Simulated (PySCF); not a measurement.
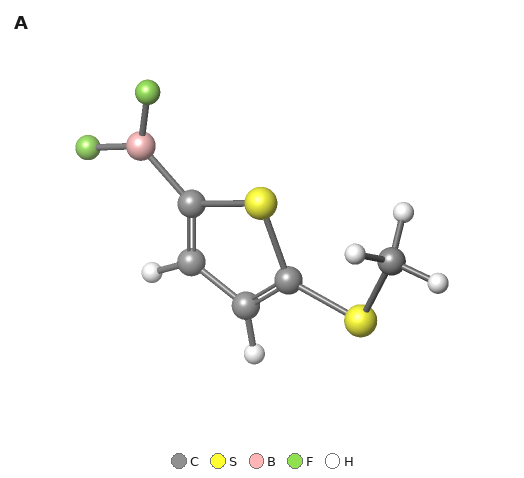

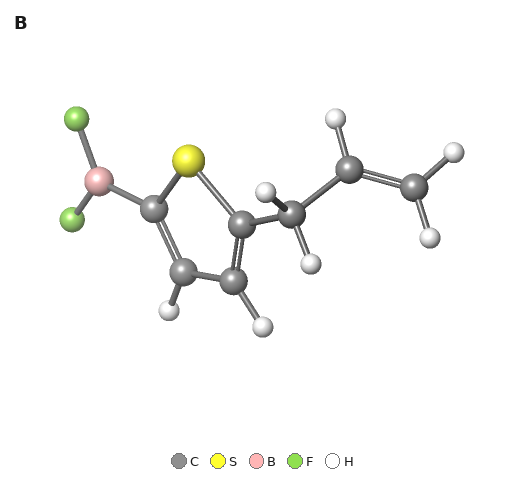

Two related species, optimised with PBE0-D3(BJ)/def2-SVP; properties computed with PySCF 2.14.0. Both: charge 0, singlet.

Question. What are A and B?

Answer. A is C5H5BF2S2 (CSc1ccc(B(F)F)s1), B is C7H7BF2S (C=CCc1ccc(B(F)F)s1).

Compare them. With CAM-B3LYP/def2-SVPD: dipole moment (D), HOMO–LUMO gap (eV), HOMO energy (Kohn–Sham orbital) (eV), lowest vertical singlet excitation (eV), mean static polarisability (bohr³). With PBE0/pcSseg-1: shielding of B (ppm), Hirshfeld charge of B (e), IAO charge of B (e). With PBE0-D3(BJ)/def2-SVP: mean B–C length (Å), mean B–F length (Å).

```csv
quantity,A,B
dipole moment (D),2.80,3.20
HOMO–LUMO gap (eV),6.97,7.84
HOMO energy (Kohn–Sham orbital) (eV),−7.55,−8.41
lowest vertical singlet excitation (eV),4.40,5.04
mean static polarisability (bohr³),114.5,114.8
shielding of B (ppm),78.8,78.3
Hirshfeld charge of B (e),0.28,0.28
IAO charge of B (e),0.69,0.70
mean B–C length (Å),1.527,1.530
mean B–F length (Å),1.324,1.322
```

Each is one conformer, and no frequency run is at hand to confirm it as a minimum.

Time and hardware: 6 timed runs behind this (inputs of 15 to 18 atoms) needed 91 s to 6.9 min of wall time each (median 3.7 min), on one thread of Arm Neoverse N1. The hosts were shared with other jobs.
